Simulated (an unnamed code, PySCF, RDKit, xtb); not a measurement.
# Which structure has the formula CH7Si2Zn+?, part 3 of 3

Only the formula CH7Si2Zn+ is given (charge +1). Aim: find the structure of lowest free energy at 298.15 K, then its properties.

xtb, the unnamed code and PySCF; isolated molecules.

## 14. Density, orbitals and dipole (PBE0/def2-TZVPD)

Input file input.yaml:

```yaml
basis:
  gaussian: {orbitals: def2-TZVPD}
crystal:
  periodic: [false, false, false]
  atoms:
    - {symbol: C, position_ang: [-1.938930, -0.348634, -0.569268]}
    - {symbol: Si, position_ang: [-0.577233, -0.960771, 0.544605]}
    - {symbol: Si, position_ang: [1.484137, -1.617449, -0.387628]}
    - {symbol: Zn, position_ang: [-1.403353, -3.117704, 1.495018]}
    - {symbol: H, position_ang: [-2.882660, -0.190476, -0.036219]}
    - {symbol: H, position_ang: [-1.611487, 0.629646, -0.954694]}
    - {symbol: H, position_ang: [-2.106974, -1.003732, -1.430512]}
    - {symbol: H, position_ang: [-0.506675, -0.240562, 1.847895]}
    - {symbol: H, position_ang: [2.274049, -2.253569, 0.700314]}
    - {symbol: H, position_ang: [2.120275, -0.372224, -0.896338]}
    - {symbol: H, position_ang: [1.180858, -2.579509, -1.480868]}
total_charge: 1
hamiltonian: {xc: {name: PBE0}}
output: {forces: true, orbitals: {seedname: orbitals}}
```

The run is started by

```sh
$ dft run input.yaml --threads 2 --pin off --max-ram 4350MiB --events-out events.jsonl --progress --plain --runs-dir runs
```

What it wrote (excerpt; [...] marks lines left out):

```text
Warning: RAYON_NUM_THREADS=2 ignored (pool sized by the plan → 2); use --threads N
Functional definition: PBE0
  name "PBE0"
[...]
1660 factors; their error is unknown
[...]
mean field -65305.20549657 eV, -2399.9220365406 hartree, gradient 9.8e-6 eV, S^2 0.000000; 0 other end points of the search recorded, 0 dependent functions left out
[...]
reference -65305.20553670 eV, -2399.9220380157 hartree; 35, 35 occupied and 202, 202 virtual orbitals, 1660 factors
[...]
Atom 6 at    -2.106974    -1.003732    -1.430512 Å, force     0.032377     0.071592     0.126895 eV/Å
Atom 7 at    -0.506675    -0.240562     1.847895 Å, force    -0.013977    -0.063606    -0.052232 eV/Å
Atom 8 at     2.274049    -2.253569     0.700314 Å, force    -0.051812     0.051132    -0.075623 eV/Å
Atom 9 at     2.120275    -0.372224    -0.896338 Å, force    -0.049228    -0.068210     0.035190 eV/Å
Atom 10 at     1.180858    -2.579509    -1.480868 Å, force     0.021929     0.072982     0.070116 eV/Å
Dipole moment:    -0.313572    -0.238927     0.162719 e Å
```

It took 9.3 s on 2 threads of Intel Xeon 6975P-C (Granite Rapids), shared host; peak memory 0.8 GiB.

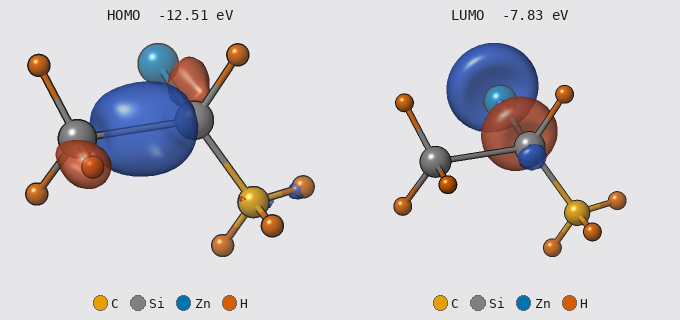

Frontier orbitals of this run, surfaces at ±0.2 Å^-3/2.

## 15. Frequencies after a tight-binding relaxation (GFN2-xTB)

Input file start.xyz:

```xyz
11
c458a
C     -1.938930    -0.348634    -0.569268
Si    -0.577233    -0.960771     0.544605
Si     1.484137    -1.617449    -0.387628
Zn    -1.403353    -3.117704     1.495018
H     -2.882660    -0.190476    -0.036219
H     -1.611487     0.629646    -0.954694
H     -2.106974    -1.003732    -1.430512
H     -0.506675    -0.240562     1.847895
H      2.274049    -2.253569     0.700314
H      2.120275    -0.372224    -0.896338
H      1.180858    -2.579509    -1.480868
```

The run is started by

```sh
$ xtb start.xyz --gfn 2 --ohess tight --chrg 1
```

What it wrote (excerpt; [...] marks lines left out):

```text
[...]
         ::                     SUMMARY                     ::
         :::::::::::::::::::::::::::::::::::::::::::::::::::::
         :: total energy              -9.294169041838 Eh    ::
         :: gradient norm              0.000182850152 Eh/a0 ::
         :: HOMO-LUMO gap              2.891952526394 eV    ::
         ::.................................................::
         :: SCC energy                -9.398070500242 Eh    ::
         :: -> isotropic ES            0.119820773458 Eh    ::
         :: -> anisotropic ES         -0.009924501050 Eh    ::
         :: -> anisotropic XC          0.004356816306 Eh    ::
         :: -> dispersion             -0.006872832002 Eh    ::
         :: repulsion energy           0.103901458403 Eh    ::
         :: add. restraining           0.000000000000 Eh    ::
         :: total charge               1.000000000000 e     ::
         :::::::::::::::::::::::::::::::::::::::::::::::::::::
[...]
          | TOTAL ENERGY               -9.294169041849 Eh   |
          | TOTAL ENTHALPY             -9.216390702269 Eh   |
          | TOTAL FREE ENERGY          -9.261545001357 Eh   |
          | GRADIENT NORM               0.000182889009 Eh/α |
[...]
```

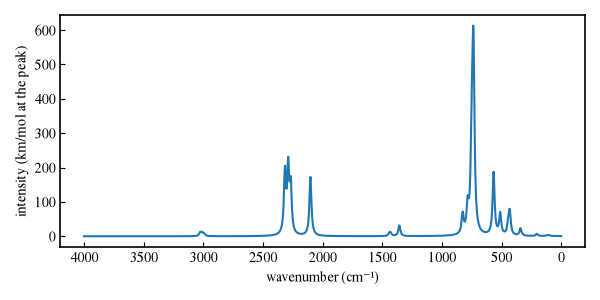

Harmonic infrared spectrum, unscaled, lines broadened by 10 cm⁻¹.

## 16. Electronic excitations (TD-B3LYP/def2-SVPD)

An in-house driver calls PySCF's response routines at TD-B3LYP/def2-SVPD; it has no typed input.

What it wrote:

```text
coarse grid: 42752 points
cycle   1  E = -2400.0079506371  dE = -2.024e-01  |g| = 5.288e-01  |ddm| = 3.778e+00
cycle   2  E = -2399.9595081633  dE =  4.844e-02  |g| = 7.559e-01  |ddm| = 2.282e+00
cycle   3  E = -2400.0701862330  dE = -1.107e-01  |g| = 4.558e-02  |ddm| = 1.115e+00
cycle   4  E = -2400.0706512539  dE = -4.650e-04  |g| = 2.603e-02  |ddm| = 1.507e-01
cycle   5  E = -2400.0709033874  dE = -2.521e-04  |g| = 6.723e-03  |ddm| = 6.935e-02
cycle   6  E = -2400.0709183515  dE = -1.496e-05  |g| = 1.376e-03  |ddm| = 1.610e-02
cycle   7  E = -2400.0709188450  dE = -4.935e-07  |g| = 5.975e-04  |ddm| = 2.573e-03
final grid: 85704 points
cycle   8  E = -2400.0709210661  dE = -1.524e-09  |g| = 8.680e-04  |ddm| = 3.581e-03
cycle   9  E = -2400.0709209064  dE =  1.596e-07  |g| = 1.269e-03  |ddm| = 2.459e-03
cycle  10  E = -2400.0709212227  dE = -3.162e-07  |g| = 5.039e-05  |ddm| = 1.447e-03
cycle  11  E = -2400.0709212233  dE = -5.721e-10  |g| = 1.039e-05  |ddm| = 8.692e-05
converged SCF energy = -2400.0709212233

Static polarisability (au): isotropic 101.470, principal 76.645 97.814 129.951

Singlet excitations
state   eV       nm        f      main configurations
  1   3.7538    330.3   0.05819   H->L 0.61, H-1->L 0.38
  2   4.6896    264.4   0.00200   H-2->L 0.97
  3   4.7580    260.6   0.44579   H-1->L 0.55, H->L 0.31, H-3->L 0.10
  4   5.2296    237.1   0.00429   H-4->L 0.96
  5   5.3504    231.7   0.13936   H-3->L 0.87
  6   5.8655    211.4   0.03054   H->L+1 0.63, H->L+2 0.23, H-1->L+1 0.09
  7   6.0283    205.7   0.15423   H->L+2 0.60, H->L+1 0.20, H-1->L+2 0.11
  8   6.5299    189.9   0.12567   H-1->L+1 0.80, H->L+1 0.13

Triplet excitations (Tamm-Dancoff, eV): 2.7348 3.5176 4.5110
```

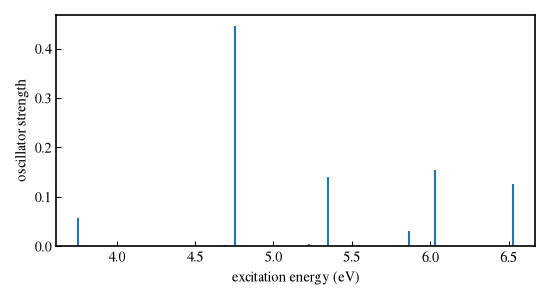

Vertical excitations as sticks.

The roots found:

```tsv
excited state	energy (eV)	strength
1	3.754	0.0582
2	4.690	0.0020
3	4.758	0.4458
4	5.230	0.0043
5	5.350	0.1394
6	5.865	0.0305
7	6.028	0.1542
8	6.530	0.1257
```

## 17. NMR shieldings (GIAO PBE0/pcSseg-1)

An in-house driver calls PySCF's response routines at GIAO PBE0/pcSseg-1; it has no typed input.

What it wrote:

```text
coarse grid: 42752 points
cycle   1  E = -2399.5799154208  dE = -2.204e-01  |g| = 9.023e-01  |ddm| = 2.966e+00
cycle   2  E = -2399.4696435321  dE =  1.103e-01  |g| = 1.555e+00  |ddm| = 1.583e+00
cycle   3  E = -2399.6641608810  dE = -1.945e-01  |g| = 7.114e-02  |ddm| = 7.599e-01
cycle   4  E = -2399.6649742369  dE = -8.134e-04  |g| = 4.178e-02  |ddm| = 1.269e-01
cycle   5  E = -2399.6654263961  dE = -4.522e-04  |g| = 1.323e-02  |ddm| = 4.609e-02
cycle   6  E = -2399.6654505015  dE = -2.411e-05  |g| = 1.549e-03  |ddm| = 1.319e-02
cycle   7  E = -2399.6654508640  dE = -3.625e-07  |g| = 6.964e-04  |ddm| = 2.564e-03
final grid: 85704 points
cycle   8  E = -2399.6654550760  dE =  2.635e-08  |g| = 9.372e-04  |ddm| = 2.160e-03
cycle   9  E = -2399.6654548708  dE =  2.052e-07  |g| = 1.476e-03  |ddm| = 2.529e-03
cycle  10  E = -2399.6654552868  dE = -4.160e-07  |g| = 2.452e-04  |ddm| = 1.392e-03
cycle  11  E = -2399.6654552933  dE = -6.512e-09  |g| = 2.237e-05  |ddm| = 1.581e-04
cycle  12  E = -2399.6654552935  dE = -1.542e-10  |g| = 2.498e-06  |ddm| = 3.353e-05
converged SCF energy = -2399.6654552935

GIAO shielding tensors (ppm)
atom      isotropic    diamagn.    paramagn.     s11        s22        s33       span
  0 C      182.799     255.230     -72.431    169.050    185.437    193.910     24.860
  1 Si     264.104     880.700    -616.596     97.584    305.618    389.110    291.525
  2 Si     440.289     879.103    -438.813    429.885    438.855    452.127     22.242
  3 Zn    2435.268    2519.833     -84.565   2397.821   2411.973   2496.010     98.189
  4 H       29.680      28.146       1.534     24.456     27.448     37.135     12.679
  5 H       30.057      31.081      -1.024     25.255     26.709     38.208     12.953
  6 H       29.865      29.158       0.708     25.517     28.070     36.009     10.493
  7 H       25.054      28.455      -3.400     22.355     23.667     29.141      6.786
  8 H       27.127      27.551      -0.424     23.552     25.462     32.367      8.815
  9 H       26.708      27.799      -1.091     23.094     24.448     32.583      9.489
 10 H       27.005      27.694      -0.690     23.736     25.553     31.724      7.988
```

Isotropic shieldings (absolute, not shifts):

```tsv
atoms	shielding (ppm)
C1	182.8
Si2	264.1
Si3	440.3
Zn4	2435.3
H5	29.68
H6	30.06
H7	29.87
H8	25.05
H9	27.13
H10	26.71
H11	27.00
```

## 18. One electron fewer at the same geometry (PBE0/def2-TZVPD)

input.yaml, as its differences from that of step 14:

```diff
@@ -1,3 +1 @@
-basis:
-  gaussian: {orbitals: def2-TZVPD}
 crystal:
@@ -16,4 +14,6 @@
     - {symbol: H, position_ang: [1.180858, -2.579509, -1.480868]}
-total_charge: 1
+basis:
+  gaussian: {orbitals: def2-TZVPD}
+magnetization: {spin_polarized: true, initial_magnetization: 1}
+total_charge: 2
 hamiltonian: {xc: {name: PBE0}}
-output: {forces: true, orbitals: {seedname: orbitals}}
```

The run is started by

```sh
$ dft run input.yaml --threads 2 --pin off --max-ram 4350MiB --events-out events.jsonl --progress --plain --runs-dir runs
```

What it wrote (excerpt; [...] marks lines left out):

```text
Warning: RAYON_NUM_THREADS=2 ignored (pool sized by the plan → 2); use --threads N
[... 2 set-up lines as earlier in the session ...]
[...]
1660 factors; their error is unknown
[...]
mean field -65290.90946108 eV, -2399.3966669269 hartree, gradient 3.1e-5 eV, S^2 0.761196; 4 other end points of the search recorded, 0 dependent functions left out
reference -65290.90950164 eV, -2399.3966684172 hartree; 35, 34 occupied and 202, 203 virtual orbitals, 1660 factors
Total energy: -65290.90950164 eV, -2399.3966684172 hartree
```

Run time: 19 s. Hardware: 2 threads of Intel Xeon 6975P-C (Granite Rapids), shared host; peak memory 1 GiB.

Difference from the parent: 14.30 eV.

## 19. One electron more at the same geometry (PBE0/def2-TZVPD)

input.yaml, as its differences from that of step 18:

```diff
@@ -15,5 +15,10 @@
 basis:
-  gaussian: {orbitals: def2-TZVPD}
-magnetization: {spin_polarized: true, initial_magnetization: 1}
-total_charge: 2
-hamiltonian: {xc: {name: PBE0}}
+  gaussian:
+    orbitals: def2-TZVPD
+magnetization:
+  spin_polarized: true
+  initial_magnetization: 1
+hamiltonian:
+  xc: {name: PBE0}
+scf:
+  lower_state_search: off
```

The run is started by

```sh
$ dft run input.yaml --threads 2 --pin off --max-ram 4350MiB --events-out events.jsonl --progress --plain --runs-dir runs
```

What it wrote (excerpt; [...] marks lines left out):

```text
Warning: RAYON_NUM_THREADS=2 ignored (pool sized by the plan → 2); use --threads N
[... 2 set-up lines as earlier in the session ...]
[...]
1660 factors; their error is unknown
[...]
mean field -65311.35628127 eV, -2400.1480737094 hartree, gradient 7.4e-6 eV, S^2 0.757910; 0 other end points of the search recorded, 0 dependent functions left out
reference -65311.35632847 eV, -2400.1480754440 hartree; 36, 35 occupied and 201, 202 virtual orbitals, 1660 factors
Total energy: -65311.35632847 eV, -2400.1480754440 hartree
Checks for a lower state left out: stability, starts, cluster_reference, orbital_swaps, neighbouring_geometries, increment
```

It took 11 s on 2 threads of Intel Xeon 6975P-C (Granite Rapids), shared host; peak memory 0.89 GiB.

Parent less the species with the added electron: 6.15 eV.

## 20. The triplet at the same geometry (PBE0/def2-TZVPD)

Input file input.yaml:

```yaml
crystal:
  periodic: [false, false, false]
  atoms:
    - symbol: C
      position_ang: [-1.938930, -0.348634, -0.569268]
    - symbol: Si
      position_ang: [-0.577233, -0.960771, 0.544605]
    - symbol: Si
      position_ang: [1.484137, -1.617449, -0.387628]
    - symbol: Zn
      position_ang: [-1.403353, -3.117704, 1.495018]
    - symbol: H
      position_ang: [-2.882660, -0.190476, -0.036219]
    - symbol: H
      position_ang: [-1.611487, 0.629646, -0.954694]
    - symbol: H
      position_ang: [-2.106974, -1.003732, -1.430512]
    - symbol: H
      position_ang: [-0.506675, -0.240562, 1.847895]
    - symbol: H
      position_ang: [2.274049, -2.253569, 0.700314]
    - symbol: H
      position_ang: [2.120275, -0.372224, -0.896338]
    - symbol: H
      position_ang: [1.180858, -2.579509, -1.480868]
basis:
  gaussian:
    orbitals: def2-TZVPD
total_charge: 1
magnetization:
  spin_polarized: true
  initial_magnetization: 2
hamiltonian:
  xc: pbe0
```

The run is started by

```sh
$ dft run input.yaml --threads 2 --pin off --max-ram 4350MiB --events-out events.jsonl --progress --plain --runs-dir runs
```

What it wrote (excerpt; [...] marks lines left out):

```text
Warning: RAYON_NUM_THREADS=2 ignored (pool sized by the plan → 2); use --threads N
[... 2 set-up lines as earlier in the session ...]
[...]
1660 factors; their error is unknown
[...]
mean field -65302.53383439 eV, -2399.8238547665 hartree, gradient 1.5e-5 eV, S^2 2.006792; 2 other end points of the search recorded, 0 dependent functions left out
reference -65302.53387657 eV, -2399.8238563167 hartree; 36, 34 occupied and 201, 203 virtual orbitals, 1660 factors
Total energy: -65302.53387657 eV, -2399.8238563167 hartree
```

It took 19 s on 2 threads of Intel Xeon 6975P-C (Granite Rapids), shared host; peak memory 1 GiB.

It lies 2.67 eV above the singlet.

## 21. Results

The summary covers parts 1 to 3.

| quantity | value |
| --- | --- |
| lowest structure found | [CH3][SiH]([SiH3])[Zn] ‡, singlet, C1 |
| next finalist | [SiH3][CH2][SiH2][Zn] ‡, singlet, 2.0 kcal/mol higher in G |
| share at equilibrium, among the finalists | 96.6 % |
| funnel | 83 starts, 53 minima at GFN2-xTB, 20 screening runs, 2 rescued, 6 relaxed, 3 ranked |
| harmonic wavenumbers, lowest and highest (PBE0-D3(BJ)/pcseg-1) | 76 and 3198 cm⁻¹ |
| rotational constants, same geometry | 0.1034, 0.04875, 0.03577 cm⁻¹ |
| HOMO energy (PBE0/def2-TZVPD) | -12.51 eV |
| LUMO energy (PBE0/def2-TZVPD) | -7.83 eV |
| HOMO–LUMO gap (PBE0/def2-TZVPD) | 4.68 eV |
| lowest excitation (TD-B3LYP/def2-SVPD) | 3.75 eV (f = 0.058) |
| strongest of the states computed, same level | 4.76 eV (f = 0.446) |
| lowest triplet excitation, same level, Tamm-Dancoff | 2.73 eV |
| vertical ionisation energy | 14.30 eV |
| vertical recombination energy (electron added) | 6.15 eV |
| vertical triplet less singlet | +2.67 eV |

`[CH3][SiH]([SiH3])[Zn]` ‡ comes out lowest. The margin, 2.0 kcal/mol, is modest. r2SCAN-D4/def2-SVP, PBE0-D3(BJ)/pcseg-1, HF/def2-SVP and MP2/def2-SVP already put its bonding pattern lowest among the structures in one piece. 18 minima inside the window were never screened. Lowest found is not proven lowest: the search is finite, and each finalist counts with one conformer. Patterns outside the rules of the enumeration were met only by chance.

‡ marks the bonded skeleton alone, with all bonds drawn single: no Lewis structure was assigned that passes a check against the bond lengths.
